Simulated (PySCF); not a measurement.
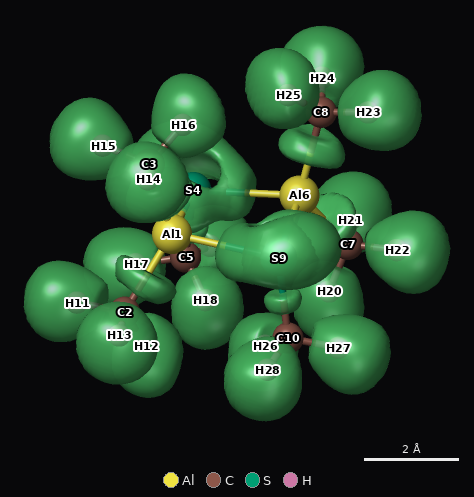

Figure 1: C6H18Al2S2 ((Me2Al-mu-SMe)2). Isosurface of the ELF at 0.8 (green), seen at a tilt. Only the valence region is drawn (cores and ρ < 0.01 e/Å³ removed).

Geometry: PBE0-D3(BJ)/def2-SVP.

Computed with PBE0/pcSseg-1 Al:pcSseg-2, SCF density, gas phase, non-relativistic (PySCF 2.14.0).

```xyz
28

Al    0.9925    1.0924    0.8209
C     0.1543    1.5330    2.5404
C     2.7045    1.7880    0.1799
S    -0.5778    1.4084   -0.9437
C    -2.1965    1.3246   -0.1056
Al   -0.1002   -0.8695   -1.4449
C    -1.7712   -1.8999   -1.4424
C     1.2347   -0.8612   -2.8739
S     1.0972   -1.2731    0.5703
C    -0.1724   -1.8925    1.7246
H    -0.0468    2.6156    2.6094
H    -0.7979    1.0128    2.7316
H     0.8342    1.2809    3.3728
H     3.5240    1.5044    0.8616
H     2.6886    2.8895    0.1228
H     2.9688    1.4128   -0.8222
H    -2.4017    2.3032    0.3466
H    -2.2191    0.5549    0.6753
H    -2.9655    1.1012   -0.8559
H    -2.3550   -1.8163   -0.5119
H    -2.4270   -1.5771   -2.2690
H    -1.5638   -2.9720   -1.6007
H     1.6017   -1.8819   -3.0744
H     0.8089   -0.4727   -3.8143
H     2.1125   -0.2401   -2.6320
H    -1.0947   -1.3007    1.6845
H    -0.3995   -2.9337    1.4629
H     0.2374   -1.8539    2.7419
```

> Describe the localisation domains.

The surface consists of four regions between bonded Al–C atoms (shared pairs), two regions between bonded C–S atoms (shared pairs), 18 regions around hydrogen nuclei and two regions on S in which the atom's valence shell and bonds are merged.

Values along some short contacts:
C–S (1.82 Å): the ELF peaks at about 0.90 between the atoms; a shared electron pair. C–Al (1.96 Å): the ELF peaks at about 0.95 between the atoms: a shared but strongly polarised pair.

Cost: the PBE0/pcSseg-1 Al:pcSseg-2 NMR shielding run behind this (28 atoms in its input) took 66 s of wall time on 2 threads of Intel Xeon 6975P-C, with a peak memory of 2.5 GiB. The host was shared with other jobs, which can slow a run.
